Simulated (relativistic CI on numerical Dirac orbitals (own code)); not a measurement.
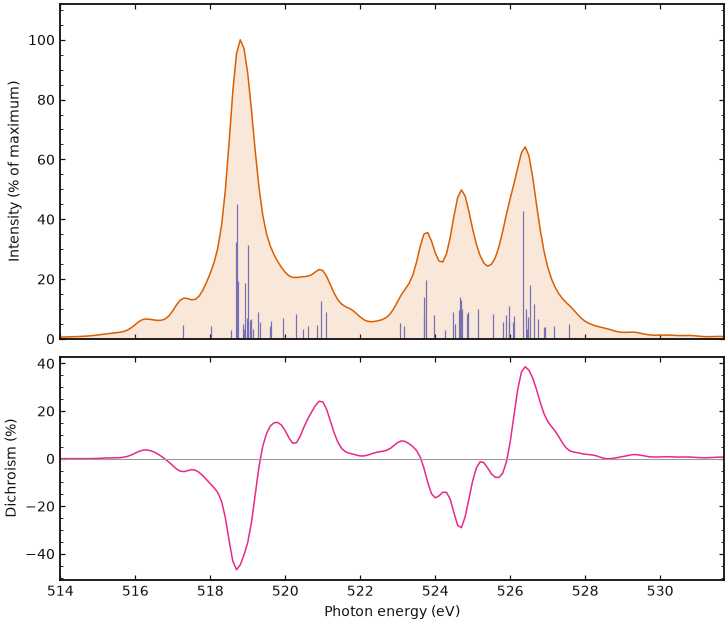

L₂,₃ X-ray absorption of V³⁺, [Ar] 3d², in a field of Td symmetry with 10Dq = −6,450 cm⁻¹. Sticks are the strongest transitions, on a scale of their own. Multiplet model: relativistic Dirac–Coulomb–Breit theory, one configuration a step, Slater integrals scaled by 0.8, 80 K, Voigt broadening (Lorentzian 0.4 eV, Gaussian 0.3 eV full widths), computed with a radial Dirac CI code. Dichroism is for the ground state at zero temperature, magnetised by an exchange field of 10 meV on Sz.

**Give the peaks, the centroid and the ground-state spin.**

The main maxima lie at 518.8 eV (100), 520.9 eV (23), 523.8 eV (36), 524.7 eV (50) and 526.4 eV (64), heights in % of the largest; the centroid is at 522.3 eV. The ground state has S = 1.00. The circular dichroism (Δm = −1 less Δm = +1) is largest at 518.7 eV, −47 % of the isotropic maximum. The magnetised ground state has ⟨Lz⟩ = 0.12 and ⟨Sz⟩ = −1.00.

Limits of the model: free-ion energies, so absolute edge positions are off by a few eV from solids.
